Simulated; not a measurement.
# Sb on the Si site in SiC: how the atoms around it move

Sb on the Si site in SiC, a crystal with space group F4̄3m: charge state −1, in a supercell of 54 atoms. The atoms were relaxed with r²SCAN.

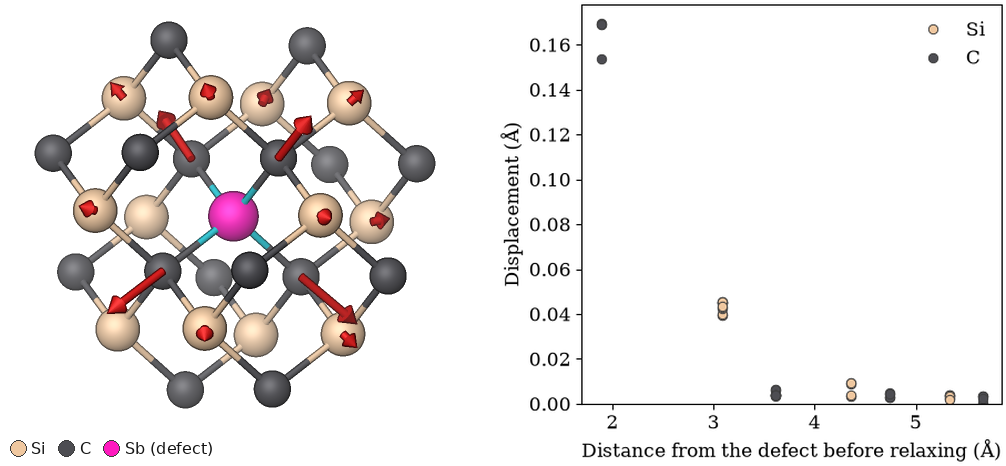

Left: the surroundings of the defect before relaxing, with arrows 9 times as long as the displacements. Right: how far each other atom moves.

The nearest neighbours of the Sb atom are four C. Their distance from it grows from 1.89 to 2.05 Å on average. The largest displacement of another atom is 0.17 Å; beyond 4.6 Å, half the shortest distance between a defect and its periodic image, no atom moves by more than 0.01 Å.

Run time: 2.3 min on 4 threads of Intel Xeon Platinum 8259CL at 2.50GHz (Skylake/Cascade Lake), shared host (relaxation of atoms, r2SCAN, Si26SbC27, 54 atoms, charge -1, k-mesh 2×2×2, cutoff 500 eV).
